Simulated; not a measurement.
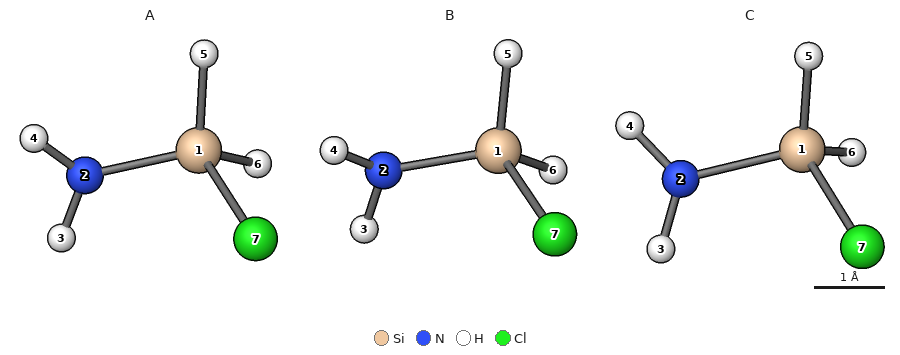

3 geometries from one relaxation of SiNH4Cl, in shuffled order. A ball-and-stick model, seen at a tilt.

The run prepares the start of a later molecular dynamics calculation, from a guessed geometry.

Method: RKS r2SCANh-D4/def2-SVP. Settings: no spin polarisation; force threshold 0.02 eV/Å; at most 40 steps.

Q: Order the frames from highest to lowest energy.

A: C, A, B. They are steps 0, 3, 7, at +0.460 eV, +0.032 eV relative to the last. H4 moves most after the best rigid fit: 0.67 Å. Largest moves by element: H 0.67 Å, Cl 0.24 Å, N 0.17 Å, Si 0.07 Å. Near-neighbour distances that change, for instance: Si1–N2 1.820 → 1.711 Å, N2–H3 1.060 → 1.014 Å, Si1–Cl7 2.128 → 2.090 Å, Si1–H5 1.460 → 1.482 Å. Bond angles that change, for instance: H3–N2–H4 120.0° → 110.6°, N2–Si1–Cl7 109.5° → 115.1°, H5–Si1–H6 109.5° → 113.1°. Over 7 geometry steps the energy falls by 0.460 eV. The largest force component goes from 2.8 to 0.01 eV/Å.

Time and hardware: the r2SCANh-D4/def2-SVP relaxation behind this (7 atoms in its input) took 17 s of wall time on 2 threads of Intel Xeon Platinum 8259CL (Skylake/Cascade Lake), with a peak memory of 0.17 GiB. The host was shared with other jobs. The program was a development build.
